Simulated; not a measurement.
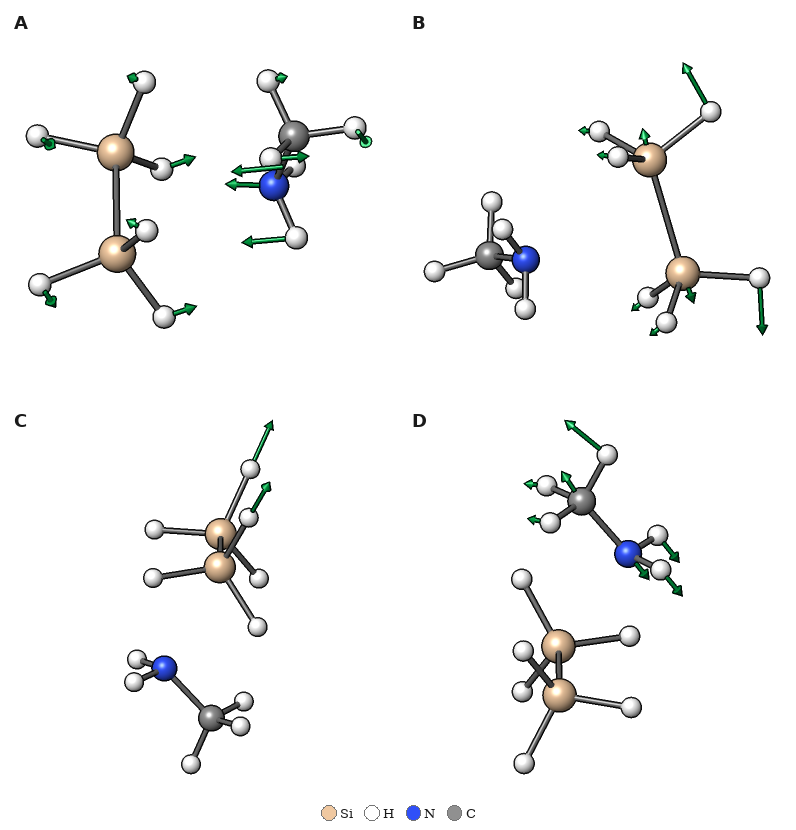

4 normal modes of one molecule or complex, as arrows. Harmonic vibrations computed with RKS PBE0-D4/def2-TZVP at a stationary point of the same level.

Match the panels to the wavenumbers 136 cm⁻¹, 439 cm⁻¹, 1088 cm⁻¹, 2194 cm⁻¹.

A: 136 cm⁻¹
B: 439 cm⁻¹
C: 2194 cm⁻¹, in-phase stretching of 2 Si–H bonds
D: 1088 cm⁻¹, C–N stretching

A run of the PBE0-D4/def2-TZVP vibrational analysis behind this (15 atoms in its input) took 1.9 min (wall time) on 8 threads of Arm Neoverse V1. The host was shared, so the time is rough. The program was a development build.
